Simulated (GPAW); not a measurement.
# Eigenchannels: Cu chain with CO on top of one atom

The transmission of a Cu chain with CO on top of one atom is taken apart here into eigenchannels, independent ways through the junction (PBE in GPAW, DZP basis). They are numbered by size at each energy, so that one number can stand for different waves at different energies. At some energies further channels pass something, which are left out here. The atoms stand where they were built, without relaxation. Both spins are treated alike.

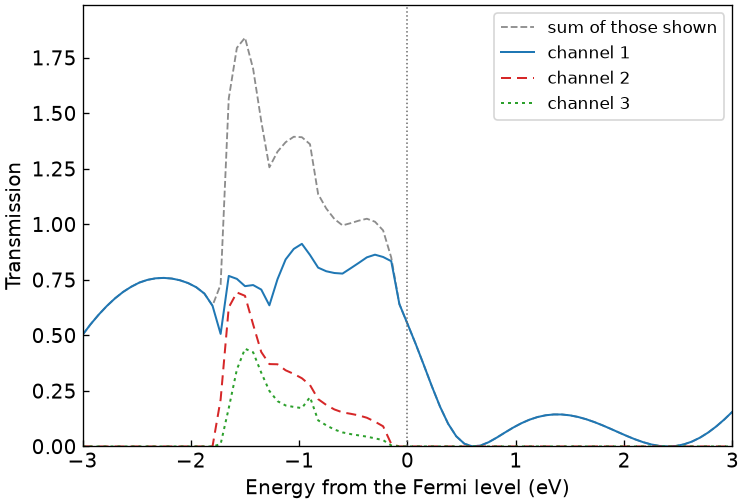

At the Fermi level channel 1, channel 2 and channel 3 pass 0.55, 0.00 and 0.00 of an electron wave for each spin; at low temperature practically all the current takes one of them. In this window channel 2 passes more than a tenth only between −1.73 and −0.30 eV. The leads are straight, evenly spaced chains, which a free chain of such atoms needn't be.

Unless a measurement is named, the values are calculated.

The run (GPAW, transmission, PBE, LCAO, Cu11CO, 13 atoms, k-mesh 1×1×3, basis dzp, transverse mesh 1×1) took 87 s on 2 threads of Intel Xeon Platinum 8175M at 2.50GHz (Skylake/Cascade Lake), shared host.
